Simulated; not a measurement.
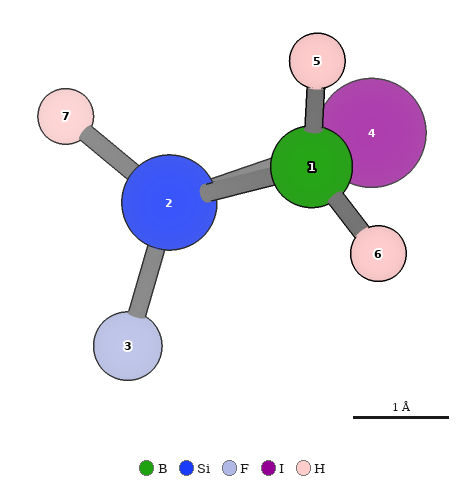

Figure 1. The starting structure (ball-and-stick view, seen at a tilt; atoms are numbered from 1 in the order of the input).

## BSiH3IF: geometry relaxation

System: BSiH3IF, SMILES B[SiH](F)I.
Method: RKS PBE0-D4/def2-SVP.

Figures and captions count atoms from 1; the log counts them from 0 in places.

Input:
```yaml
crystal:
  periodic: [false, false, false]
  atoms:
    - { symbol: B, position_ang: [-0.196354, 0.917859, 0.557028] }
    - { symbol: Si, position_ang: [0.623932, -0.605982, -0.342668] }
    - { symbol: F, position_ang: [1.177489, -0.54909, -1.879064] }
    - { symbol: I, position_ang: [-1.945779, -0.717613, -0.301629] }
    - { symbol: H, position_ang: [-0.308713, 0.855175, 1.763903] }
    - { symbol: H, position_ang: [-0.391989, 1.937905, -0.067706] }
    - { symbol: H, position_ang: [1.102614, -1.906354, 0.224435] }
basis:
  gaussian: { orbitals: def2-SVP }
hamiltonian:
  xc: pbe0
  dispersion: d4
output:
  forces: true
relax:
  f_tol: 0.003
  max_steps: 120
```

Hardware: 1 thread of Arm Neoverse V1, 24 GiB of memory available, shared host.

Launch command:
```bash
dft run input.yaml --threads 1 --pin off --max-ram 2560MiB --backend cpu --events-out ev --progress --plain --runs-dir out
```

Log:
```
The last accepted step is kept in [file] (removed where the run ends without a failure and the disk answers)
Engine: dft, aarch64-unknown-linux-gnu
Functional definition: PBE0
  parameter a = 0.25
  parameter kappa = 0.804
  parameter beta = 0.06672455060314922
  exchange = (1 - a)*pbe_x(kappa = kappa, mu = beta*pi^2/3) + a*exact_x
  correlation = pbe_c(beta = beta)
1007 factors; integrals over basis functions are off by at most 4.8e-4 eV
mean field evaluation 1: about -19407.1299 eV, gradient 3.5e1 eV
mean field evaluation 2: about -19405.1595 eV, gradient 4.8e1 eV
mean field evaluation 4: about -19410.2105 eV, gradient 2.2e0 eV
mean field evaluation 8: about -19410.2427 eV, gradient 6.2e-2 eV
mean field evaluation 16: about -19410.2427 eV, gradient 3.3e-5 eV
mean field -19410.24273938 eV, -713.3132639370 hartree, gradient 3.3e-5 eV, S^2 0.000000; 0 other end points of the search recorded, 0 dependent functions left out
the calculation of the forces begins
reference -19410.24276305 eV, -713.3132648071 hartree; 28, 28 occupied and 59, 59 virtual orbitals, 1007 factors
relax step   1: F+E_penalty+E_count = -19410.39603903 eV  Δ(F+E_penalty+E_count) = +0.000e0 eV  max|allowed force component| = 5.009e-1 eV/Å  Δτ_max = 0.0000 Å  (26 SCF iters, accepted)
these checks for a lower state are left out or cut short: starts, cluster_reference, orbital_swaps, neighbouring_geometries, increment
1007 factors; integrals over basis functions are off by at most 4.6e-4 eV
mean field -19410.25148958 eV, -713.3135855012 hartree, gradient 9.4e-6 eV, S^2 0.000000; 0 other end points of the search recorded, 0 dependent functions left out
the calculation of the forces begins
reference -19410.25151322 eV, -713.3135863697 hartree; 28, 28 occupied and 59, 59 virtual orbitals, 1007 factors
relax step   2: F+E_penalty+E_count = -19410.40527445 eV  Δ(F+E_penalty+E_count) = -9.235e-3 eV  max|allowed force component| = 2.667e-1 eV/Å  Δτ_max = 0.0348 Å  (31 SCF iters, accepted)
these checks for a lower state are left out or cut short: starts, cluster_reference, orbital_swaps, neighbouring_geometries, increment
1007 factors; integrals over basis functions are off by at most 4.6e-4 eV
mean field -19410.25455423 eV, -713.3136981247 hartree, gradient 9.0e-6 eV, S^2 0.000000; 0 other end points of the search recorded, 0 dependent functions left out
the calculation of the forces begins
reference -19410.25457789 eV, -713.3136989943 hartree; 28, 28 occupied and 59, 59 virtual orbitals, 1007 factors
relax step   3: F+E_penalty+E_count = -19410.40810602 eV  Δ(F+E_penalty+E_count) = -2.832e-3 eV  max|allowed force component| = 1.157e-1 eV/Å  Δτ_max = 0.0246 Å  (31 SCF iters, accepted)
these checks for a lower state are left out or cut short: starts, cluster_reference, orbital_swaps, neighbouring_geometries, increment
1007 factors; integrals over basis functions are off by at most 4.6e-4 eV
mean field evaluation 32: about -19410.2386 eV, gradient 2.6e-3 eV
mean field -19410.25588855 eV, -713.3137471602 hartree, gradient 9.1e-6 eV, S^2 0.000000; 0 other end points of the search recorded, 0 dependent functions left out
the calculation of the forces begins
reference -19410.25591224 eV, -713.3137480307 hartree; 28, 28 occupied and 59, 59 virtual orbitals, 1007 factors
relax step   4: F+E_penalty+E_count = -19410.40952488 eV  Δ(F+E_penalty+E_count) = -1.419e-3 eV  max|allowed force component| = 4.135e-2 eV/Å  Δτ_max = 0.0128 Å  (32 SCF iters, accepted)
these checks for a lower state are left out or cut short: starts, cluster_reference, orbital_swaps, neighbouring_geometries, increment
1007 factors; integrals over basis functions are off by at most 4.5e-4 eV
mean field -19410.25604265 eV, -713.3137528231 hartree, gradient 1.5e-5 eV, S^2 0.000000; 0 other end points of the search recorded, 0 dependent functions left out
the calculation of the forces begins
reference -19410.25606634 eV, -713.3137536940 hartree; 28, 28 occupied and 59, 59 virtual orbitals, 1007 factors
relax step   5: F+E_penalty+E_count = -19410.40971101 eV  Δ(F+E_penalty+E_count) = -1.861e-4 eV  max|allowed force component| = 1.298e-2 eV/Å  Δτ_max = 0.0052 Å  (25 SCF iters, accepted)
these checks for a lower state are left out or cut short: starts, cluster_reference, orbital_swaps, neighbouring_geometries, increment
1007 factors; integrals over basis functions are off by at most 4.6e-4 eV
mean field -19410.25606587 eV, -713.3137536768 hartree, gradient 1.0e-5 eV, S^2 0.000000; 0 other end points of the search recorded, 0 dependent functions left out
the calculation of the forces begins
reference -19410.25608959 eV, -713.3137545482 hartree; 28, 28 occupied and 59, 59 virtual orbitals, 1007 factors
relax step   6: F+E_penalty+E_count = -19410.40973548 eV  Δ(F+E_penalty+E_count) = -2.447e-5 eV  max|allowed force component| = 3.189e-2 eV/Å  Δτ_max = 0.0057 Å  (25 SCF iters, accepted)
these checks for a lower state are left out or cut short: starts, cluster_reference, orbital_swaps, neighbouring_geometries, increment
1007 factors; integrals over basis functions are off by at most 4.5e-4 eV
mean field -19410.25614123 eV, -713.3137564461 hartree, gradient 1.1e-5 eV, S^2 0.000000; 0 other end points of the search recorded, 0 dependent functions left out
the calculation of the forces begins
reference -19410.25616494 eV, -713.3137573175 hartree; 28, 28 occupied and 59, 59 virtual orbitals, 1007 factors
relax step   7: F+E_penalty+E_count = -19410.40980264 eV  Δ(F+E_penalty+E_count) = -6.716e-5 eV  max|allowed force component| = 5.930e-3 eV/Å  Δτ_max = 0.0023 Å  (24 SCF iters, accepted)
these checks for a lower state are left out or cut short: starts, cluster_reference, orbital_swaps, neighbouring_geometries, increment
1007 factors; integrals over basis functions are off by at most 4.5e-4 eV
mean field -19410.25614624 eV, -713.3137566301 hartree, gradient 3.2e-5 eV, S^2 0.000000; 0 other end points of the search recorded, 0 dependent functions left out
the calculation of the forces begins
reference -19410.25616995 eV, -713.3137575015 hartree; 28, 28 occupied and 59, 59 virtual orbitals, 1007 factors
relax step   8: F+E_penalty+E_count = -19410.40980829 eV  Δ(F+E_penalty+E_count) = -5.644e-6 eV  max|allowed force component| = 3.042e-3 eV/Å  Δτ_max = 0.0006 Å  (21 SCF iters, accepted)
these checks for a lower state are left out or cut short: starts, cluster_reference, orbital_swaps, neighbouring_geometries, increment
1007 factors; integrals over basis functions are off by at most 4.5e-4 eV
mean field -19410.25614951 eV, -713.3137567504 hartree, gradient 2.2e-5 eV, S^2 0.000000; 0 other end points of the search recorded, 0 dependent functions left out
the calculation of the forces begins
reference -19410.25617322 eV, -713.3137576217 hartree; 28, 28 occupied and 59, 59 virtual orbitals, 1007 factors
relax step   9: F+E_penalty+E_count = -19410.40980838 eV  Δ(F+E_penalty+E_count) = -9.532e-8 eV  max|allowed force component| = 2.016e-3 eV/Å  Δτ_max = 0.0009 Å  (20 SCF iters, accepted)
1007 factors; integrals over basis functions are off by at most 4.5e-4 eV
mean field evaluation 64: about -19410.2391 eV, gradient 1.2e-1 eV
```

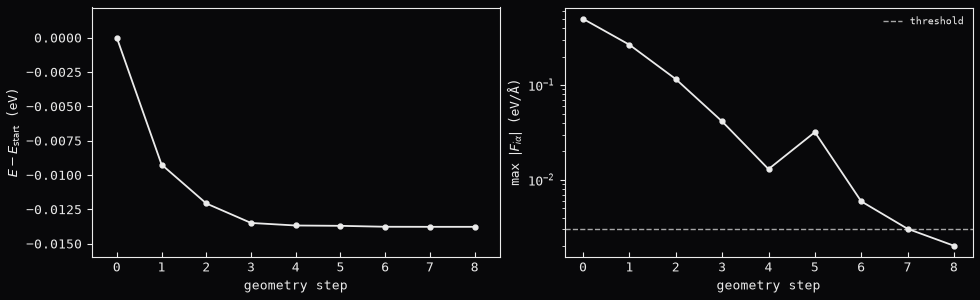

Figure 2. Progress of the relaxation, step by step (the first geometry is step 0 here and step 1 in the log).

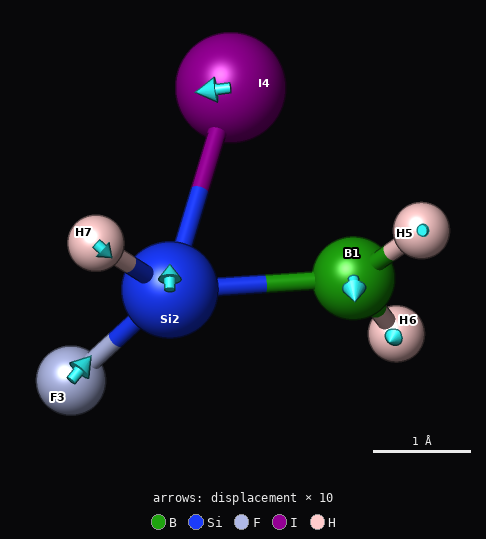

Figure 3. The starting structure with the displacements as teal arrows, magnified 10 times (ball-and-stick view, seen at a tilt). The two geometries are laid on each other by the best rigid fit. The energy falls by 0.014 eV in 8 geometry steps. The largest force component goes from 0.5 to 0.002 eV/Å. I4 moves most after the best rigid fit: 0.039 Å. Largest moves by element: I 0.039 Å, F 0.035 Å, B 0.033 Å, Si 0.031 Å, H 0.023 Å. Among the contacts that change: Si2–I4 2.572 → 2.532 Å, Si2–F3 1.634 → 1.619 Å, Si2–H7 1.497 → 1.485 Å, B1–H5 1.214 → 1.206 Å. Among the angles that change: B1–Si2–I4 66.8° → 69.3°. (Atoms are counted from 1 in the order of the input.)

```
mean field -19410.25614951 eV, -713.3137567504 hartree, gradient 2.2e-5 eV, S^2 0.000000; 1 other end points of the search recorded, 0 dependent functions left out
the calculation of the forces begins
reference -19410.25617322 eV, -713.3137576217 hartree; 28, 28 occupied and 59, 59 virtual orbitals, 1007 factors
Total energy: -19410.40983209 eV, -713.3194044811 hartree
Atom 0 at    -0.164968     0.924119     0.565832 Å, force     0.000116    -0.000997     0.000111 eV/Å
Atom 1 at     0.594438    -0.615250    -0.344341 Å, force     0.000710    -0.001478     0.000536 eV/Å
Atom 2 at     1.145509    -0.543145    -1.864807 Å, force    -0.000568     0.000730     0.000701 eV/Å
Atom 3 at    -1.934286    -0.741815    -0.329551 Å, force     0.000235     0.000024     0.000173 eV/Å
Atom 4 at    -0.315285     0.861954     1.760344 Å, force    -0.000022    -0.000367     0.000033 eV/Å
Atom 5 at    -0.373751     1.930553    -0.062079 Å, force     0.000453     0.000073    -0.001004 eV/Å
Atom 6 at     1.109543    -1.884517     0.228900 Å, force    -0.000924     0.002016    -0.000549 eV/Å
Dipole moment:     0.113210    -0.167992     0.161797 e Å
```

Trajectory as extended XYZ (Å, eV, eV/Å), 9 frames, from step=1 to step=9:
```
7
Properties=species:S:1:pos:R:3:forces:R:3 step=1 energy=-19410.39604
B    -0.1964    0.9179    0.5570    0.0551   0.0585   0.0562
Si    0.6239   -0.6060   -0.3427   -0.0340  -0.1158  -0.3596
F     1.1775   -0.5491   -1.8791   -0.1899  -0.0109   0.5009
I    -1.9458   -0.7176   -0.3016    0.1995   0.0196  -0.0127
H    -0.3087    0.8552    1.7639   -0.0064   0.0073  -0.1881
H    -0.3920    1.9379   -0.0677    0.0217  -0.1661   0.0836
H     1.1026   -1.9064    0.2244   -0.0460   0.2073  -0.0802
7
Properties=species:S:1:pos:R:3:forces:R:3 step=2 energy=-19410.40527
B    -0.1852    0.9189    0.5627    0.0708   0.0247   0.0214
Si    0.6109   -0.6095   -0.3401    0.1361  -0.0155  -0.2429
F     1.1497   -0.5544   -1.8745   -0.0726   0.0096   0.2667
I    -1.9153   -0.7129   -0.3178   -0.1540  -0.0603  -0.0146
H    -0.3168    0.8535    1.7616    0.0000   0.0156  -0.0516
H    -0.3891    1.9286   -0.0648    0.0229  -0.0308   0.0304
H     1.1070   -1.8923    0.2271   -0.0032   0.0568  -0.0094
7
Properties=species:S:1:pos:R:3:forces:R:3 step=3 energy=-19410.40811
B    -0.1802    0.9180    0.5607    0.0715  -0.0017   0.0084
Si    0.5942   -0.6152   -0.3469    0.1157   0.0456  -0.0630
F     1.1616   -0.5439   -1.8648   -0.0784  -0.0082   0.0858
I    -1.9354   -0.7263   -0.3133   -0.0545  -0.0354  -0.0367
H    -0.3133    0.8549    1.7571   -0.0147   0.0086   0.0051
H    -0.3761    1.9278   -0.0649   -0.0207   0.0094  -0.0027
H     1.1104   -1.8834    0.2265   -0.0190  -0.0182   0.0030
7
Properties=species:S:1:pos:R:3:forces:R:3 step=4 energy=-19410.40952
B    -0.1731    0.9208    0.5636    0.0306   0.0005   0.0000
Si    0.5977   -0.6132   -0.3440    0.0122   0.0015  -0.0414
F     1.1492   -0.5468   -1.8657   -0.0203   0.0069   0.0323
I    -1.9353   -0.7330   -0.3241    0.0023  -0.0095  -0.0063
H    -0.3151    0.8571    1.7586   -0.0090   0.0032   0.0113
H    -0.3740    1.9292   -0.0624   -0.0130   0.0138  -0.0062
H     1.1118   -1.8822    0.2283   -0.0028  -0.0164   0.0102
7
Properties=species:S:1:pos:R:3:forces:R:3 step=5 energy=-19410.40971
B    -0.1689    0.9224    0.5648    0.0114   0.0004  -0.0016
Si    0.5971   -0.6134   -0.3437   -0.0096  -0.0077  -0.0114
F     1.1455   -0.5464   -1.8652    0.0016   0.0089  -0.0035
I    -1.9345   -0.7367   -0.3277    0.0060  -0.0036   0.0003
H    -0.3156    0.8585    1.7592   -0.0042   0.0025   0.0118
H    -0.3737    1.9298   -0.0618   -0.0065   0.0125  -0.0055
H     1.1114   -1.8823    0.2288    0.0012  -0.0130   0.0099
7
Properties=species:S:1:pos:R:3:forces:R:3 step=6 energy=-19410.40974
B    -0.1649    0.9230    0.5648   -0.0005   0.0066   0.0150
Si    0.5953   -0.6170   -0.3445   -0.0133   0.0319   0.0060
F     1.1455   -0.5407   -1.8649    0.0041  -0.0121  -0.0007
I    -1.9336   -0.7417   -0.3289   -0.0033  -0.0032  -0.0015
H    -0.3154    0.8638    1.7597    0.0021  -0.0085  -0.0054
H    -0.3745    1.9307   -0.0614    0.0055  -0.0092  -0.0082
H     1.1087   -1.8862    0.2294    0.0054  -0.0055  -0.0051
7
Properties=species:S:1:pos:R:3:forces:R:3 step=7 energy=-19410.40980
B    -0.1650    0.9238    0.5664    0.0014   0.0034  -0.0059
Si    0.5944   -0.6152   -0.3446    0.0015  -0.0032   0.0055
F     1.1451   -0.5427   -1.8653   -0.0008   0.0009   0.0034
I    -1.9341   -0.7422   -0.3295   -0.0016   0.0007  -0.0002
H    -0.3161    0.8626    1.7609    0.0012  -0.0018  -0.0017
H    -0.3726    1.9299   -0.0626   -0.0015  -0.0017   0.0022
H     1.1095   -1.8844    0.2289   -0.0001   0.0017  -0.0033
7
Properties=species:S:1:pos:R:3:forces:R:3 step=8 energy=-19410.40981
B    -0.1650    0.9238    0.5660    0.0003   0.0018  -0.0019
Si    0.5945   -0.6153   -0.3444   -0.0007   0.0002   0.0030
F     1.1453   -0.5426   -1.8649    0.0002  -0.0001   0.0002
I    -1.9342   -0.7419   -0.3293   -0.0003  -0.0001  -0.0002
H    -0.3157    0.8623    1.7605    0.0005  -0.0010  -0.0002
H    -0.3732    1.9301   -0.0625   -0.0002  -0.0008   0.0004
H     1.1095   -1.8845    0.2288    0.0002   0.0000  -0.0013
7
Properties=species:S:1:pos:R:3:forces:R:3 step=9 energy=-19410.40981
B    -0.1650    0.9241    0.5658    0.0001  -0.0010   0.0001
Si    0.5944   -0.6152   -0.3443    0.0007  -0.0015   0.0005
F     1.1455   -0.5431   -1.8648   -0.0006   0.0007   0.0007
I    -1.9343   -0.7418   -0.3296    0.0002   0.0000   0.0002
H    -0.3153    0.8620    1.7603    0.0000  -0.0004   0.0000
H    -0.3738    1.9306   -0.0621    0.0005   0.0001  -0.0010
H     1.1095   -1.8845    0.2289   -0.0009   0.0020  -0.0005
```

Key numbers:

```tsv
quantity	value
outcome	converged
total energy	−19410.4098 eV
mean-field energy	−19410.2562 eV
largest force (length of the vector) at the end	0.002 eV/Å
wall time	47 s
peak memory	0.19 GiB
```
